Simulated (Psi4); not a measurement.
# B3LYP/6-31G(d) (spherical functions) run of MgNH3 (SMILES [NH2][MgH])

Aim: the vertical ionisation energy of MgNH3 at B3LYP/6-31G* (spherical functions), from 2 runs. 

The results are computed with Psi4 1.11.

1 further run of the same task is left out (set aside as unsound or not needed).

### Step 1. The system as given

The species is MgNH3 (5 atoms), meant as a singlet with charge 0. As SMILES, `[NH2][MgH]`. The shape is that of a PBE0-D4/def2-TZVP optimisation.

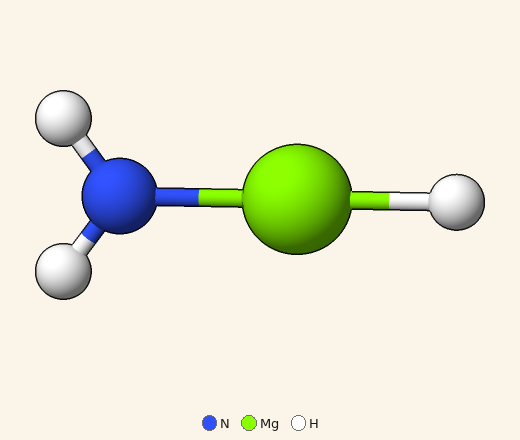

The structure, seen from a chosen angle (nitrogen blue, magnesium green, hydrogen white).

### Step 2. A single-point energy at B3LYP/6-31G(d) (spherical functions)

File run.py:

```python
import psi4

psi4.set_memory('1600 MB')
psi4.set_num_threads(1)
psi4.set_output_file('output.dat', False)

geom = psi4.geometry("""
0 1
N     -0.35281187    -1.58000001     0.22808994
Mg     0.46827413     1.85041982    -0.31048200
H     -1.65029782    -2.60139698    -0.72659969
H      0.42216482    -2.74350439     1.52557590
H      1.20696808     4.93539772    -0.79462984
units au
symmetry c1
no_reorient
no_com
""")

psi4.set_options({
    'basis': '6-31G*',
    'puream': True,
    'e_convergence': 1e-09,
    'd_convergence': 1e-08,
    'scf_type': 'pk',
    'dft_radial_points': 99,
    'dft_spherical_points': 590,
})

E, wfn = psi4.energy("b3lyp", return_wfn=True)
psi4.oeprop(wfn, "LOWDIN_CHARGES", "MULLIKEN_CHARGES", "QUADRUPOLE", title="B3LYP")
print('E =', round(E, 9))
for k, v in sorted(psi4.core.scalar_variables().items()):
    print(f'{k:45s} {v:18.10f}')
```

Started as:

```bash
$ python run.py
```

output.dat, cut to the lines that bear on the results:

```text
[...]
  Running in c1 symmetry.
[...]
  Nuclear repulsion =   41.079150895471081
[...]
  Multiplicity = 1
[...]
  Nalpha       = 11
  Nbeta        = 11
[...]
    Number of basis functions: 38
[...]
   @RKS iter   1:  -256.25987109359158   -2.30776e-01   2.34365e-02 DIIS/ADIIS
[...]
   @RKS iter  11:  -256.63008217233329   -5.68434e-13   3.42941e-09 DIIS
[...]
    Orbital Energies [Eh]
    ---------------------
    Doubly Occupied:
       1A    -46.791211     2A    -14.261381     3A     -3.090468
       4A     -1.837576     5A     -1.835978     6A     -1.828840
       7A     -0.779224     8A     -0.433014     9A     -0.342265
      10A     -0.272934    11A     -0.209621
[...]
  @RKS Final Energy:  -256.63008217233329
   => Energetics <=
    Nuclear Repulsion Energy =             41.0791508954710807
    One-Electron Energy =                -437.8475732946822063
    Two-Electron Energy =                 159.9879849673659464
    DFT Exchange-Correlation Energy =     -19.8496447404880811
    Empirical Dispersion Energy =           0.0000000000000000
    VV10 Nonlocal Energy =                  0.0000000000000000
    Total Energy =                       -256.6300821723332888
[...]
 Multipole Moments:
 ------------------------------------------------------------------------------------
     Multipole            Electronic (a.u.)      Nuclear  (a.u.)        Total (a.u.)
 ------------------------------------------------------------------------------------
 L = 1.  Multiply by 2.5417464519 to convert [e a0] to [Debye]
 Dipole X            :         -3.2370079            3.1284415           -0.1085664
 Dipole Y            :        -11.1890274           10.7355341           -0.4534933
 Dipole Z            :          2.1958704           -2.1248080            0.0710624
 Magnitude           :                                                    0.4716913
 L = 2.  Multiply by 1.3450342976 to convert [e a0^2] to [Debye ang]
 Quadrupole XX       :        -20.4650742            7.8611794          -12.6038947
 Quadrupole XY       :        -24.5158046           23.3918803           -1.1239243
[...]
  Mulliken Charges: (a.u.)
   Center  Symbol    Alpha    Beta     Spin     Total
       1     N     3.98587  3.98587  0.00000 -0.97174
       2    MG     5.77790  5.77790  0.00000  0.44420
       3     H     0.35059  0.35059  0.00000  0.29883
       4     H     0.35058  0.35058  0.00000  0.29884
       5     H     0.53506  0.53506  0.00000 -0.07013
   Total alpha = 11.00000, Total beta = 11.00000, Total charge =  0.00000
  Lowdin Charges: (a.u.)
   Center  Symbol    Alpha    Beta     Spin     Total
       1     N     3.79219  3.79219  0.00000 -0.58438
[...]
```

Standard output:

```text
E = -256.630082172
CURRENT ENERGY                                   -256.6300821723
CURRENT REFERENCE ENERGY                         -256.6300821723
DD SOLVATION ENERGY                                 0.0000000000
DFT FUNCTIONAL TOTAL ENERGY                      -256.6300821723
DFT TOTAL ENERGY                                 -256.6300821723
DFT VV10 ENERGY                                     0.0000000000
DFT XC ENERGY                                     -19.8496447405
GRID ELECTRONS ALPHA                               11.0000000128
GRID ELECTRONS BETA                                11.0000000128
GRID ELECTRONS TOTAL                               22.0000000256
NUCLEAR REPULSION ENERGY                           41.0791508955
ONE-ELECTRON ENERGY                              -437.8475732947
PCM POLARIZATION ENERGY                             0.0000000000
PE ENERGY                                           0.0000000000
SCF ITERATION ENERGY                             -256.6300821723
SCF ITERATIONS                                     11.0000000000
SCF TOTAL ENERGY                                 -256.6300821723
TWO-ELECTRON ENERGY                               159.9879849674
XC GRID RADIAL POINTS                              99.0000000000
XC GRID SPHERICAL POINTS                          590.0000000000
XC GRID TOTAL POINTS                           279739.0000000000
```

Run time: 7.5 s. Hardware: 1 thread of Intel Xeon Platinum 8259CL at 2.50GHz (Skylake/Cascade Lake), shared host; peak memory 0.5 GiB.

### Step 3. The doublet cation: energy and forces at UB3LYP/6-31G(d) (spherical functions)

File job.json:

```json
{
 "schema_name": "qcschema_input",
 "schema_version": 1,
 "molecule": {
  "schema_name": "qcschema_molecule",
  "schema_version": 2,
  "symbols": ["N", "Mg", "H", "H", "H"],
  "geometry": [-0.35281187, -1.58000001, 0.22808994, 0.46827413, 1.85041982, -0.310482, -1.65029782, -2.60139698, -0.72659969, 0.42216482, -2.74350439, 1.5255759, 1.20696808, 4.93539772, -0.79462984],
  "molecular_charge": 1,
  "molecular_multiplicity": 2,
  "fix_symmetry": "c1"
 },
 "driver": "gradient",
 "model": {
  "method": "b3lyp",
  "basis": "6-31G*"
 },
 "keywords": {
  "reference": "uks",
  "puream": true,
  "e_convergence": 1e-09,
  "d_convergence": 1e-08,
  "scf_type": "pk",
  "dft_radial_points": 99,
  "dft_spherical_points": 590,
  "maxiter": 200,
  "scf_properties": ["DIPOLE", "LOWDIN_CHARGES", "WIBERG_LOWDIN_INDICES"]
 }
}
```

Started as:

```bash
$ psi4 --qcschema job.json -n 1 --memory 1600MB
```

stdout, cut to the lines that bear on the results:

```text
[...]
  Running in c1 symmetry.
[...]
  Nuclear repulsion =   41.079150895471081
[...]
  Multiplicity = 2
[...]
  Nalpha       = 11
  Nbeta        = 10
[...]
    Number of basis functions: 38
[...]
   @UKS iter   1:  -255.86566675190878    1.63428e-01   2.31488e-02 ADIIS/DIIS
[...]
   @UKS iter  16:  -256.31227019026716   -2.33058e-12   2.39609e-09 DIIS
[...]
   @S^2 Observed:                7.545089902E-01
[...]
  @UKS Final Energy:  -256.31227019026716
   => Energetics <=
    Nuclear Repulsion Energy =             41.0791508954710807
    One-Electron Energy =                -431.4137543024464776
    Two-Electron Energy =                 153.6376100124765571
    DFT Exchange-Correlation Energy =     -19.6152767957682919
    Empirical Dispersion Energy =           0.0000000000000000
    VV10 Nonlocal Energy =                  0.0000000000000000
    Total Energy =                       -256.3122701902671565
[...]
 Multipole Moments:
 ------------------------------------------------------------------------------------
     Multipole            Electronic (a.u.)      Nuclear  (a.u.)        Total (a.u.)
 ------------------------------------------------------------------------------------
 L = 1.  Multiply by 2.5417464519 to convert [e a0] to [Debye]
 Dipole X            :         -0.1342704           -0.2348869           -0.3691573
 Dipole Y            :         -0.4016517           -0.9827700           -1.3844216
 Dipole Z            :          0.0977058            0.1542751            0.2519810
 Magnitude           :                                                    1.4547834
[...]
  -Total Gradient:
     Atom            X                  Y                   Z
    ------   -----------------  -----------------  -----------------
       1        0.012122139039     0.028781860274    -0.009285925408
       2       -0.013075235302    -0.053311621941     0.008661282895
       3        0.009881229574     0.010405236830     0.010477599253
       4       -0.008942784744     0.011726453701    -0.009991860462
       5        0.000015173053     0.002400303576     0.000138564209
[...]
```

The result, in JSON:

```text
{
 "driver": "gradient",
 "model": {
  "method": "b3lyp",
  "basis": "6-31G*"
 },
 "success": true,
 "return_result": [0.012122139039222234, 0.028781860273532883, -0.009285925408015129, -0.013075235301778568, -0.053311621940661025, 0.008661282894700549, 0.00988122957420104, 0.010405236829759232, 0.010477599253041522, -0.008942784744126256, 0.011726453700929118, -0.009991860461858681, 1.5173053266700348e-05, 0.0024003035763941055, 0.00013856420897651392],
 "properties": {
  "calcinfo_nbasis": 38,
  "calcinfo_nmo": 38,
  "calcinfo_nalpha": 11,
  "calcinfo_nbeta": 10,
  "calcinfo_natom": 5,
  "nuclear_repulsion_energy": 41.07915089547108,
  "return_energy": -256.31227019026716,
  "return_gradient": [0.012122139039222234, 0.028781860273532883, -0.009285925408015129, -0.013075235301778568, -0.053311621940661025, 0.008661282894700549, 0.00988122957420104, 0.010405236829759232, 0.010477599253041522, -0.008942784744126256, 0.011726453700929118, -0.009991860461858681, 1.5173053266700348e-05, 0.0024003035763941055, 0.00013856420897651392],
  "scf_one_electron_energy": -431.4137543024465,
  "scf_two_electron_energy": 153.63761001247656,
  "scf_xc_energy": -19.615276795768292,
  "scf_dipole_moment": [-0.3691573316439817, -1.3844216459689997, 0.2519809714793669],
  "scf_total_energy": -256.31227019026716,
  "scf_total_gradient": [0.012122139039222234, 0.028781860273532883, -0.009285925408015129, -0.013075235301778568, -0.053311621940661025, 0.008661282894700549, 0.00988122957420104, 0.010405236829759232, 0.010477599253041522, -0.008942784744126256, 0.011726453700929118, -0.009991860461858681, 1.5173053266700348e-05, 0.0024003035763941055, 0.00013856420897651392],
  "scf_iterations": 16
 }
}
```

It took 19 s on 1 thread of Intel Xeon Platinum 8259CL at 2.50GHz (Skylake/Cascade Lake), shared host; peak memory 0.51 GiB.

### Step 4. Summary of results

Level: B3LYP/6-31G* (spherical functions).

| quantity | value |
| --- | --- |
| singlet MgNH3: total energy | -256.63008 Eh |
| singlet MgNH3: dipole moment | 1.20 D |
| singlet MgNH3: HOMO energy | -5.70 eV |
| singlet MgNH3: LUMO energy | -0.53 eV |
| singlet MgNH3: HOMO–LUMO gap | 5.17 eV |
| doublet cation: total energy | -256.31227 Eh |
| doublet cation: HOMO energy (highest over α and β) | -12.55 eV |
| doublet cation: LUMO energy (lowest over α and β) | -11.59 eV |
| doublet cation: ⟨S²⟩ | 0.755 |
| doublet cation: largest force on an atom | 2.858 eV/Å |
| vertical ionisation energy (to the doublet cation) | 8.648 eV |

In words: Removing an electron at fixed nuclei costs 8.65 eV (199 kcal/mol). The negative HOMO energy of the first species, 5.70 eV, lies 2.94 eV below that difference. Mulliken charges (singlet MgNH3) run from -0.97 on N1 to +0.44 on Mg2.
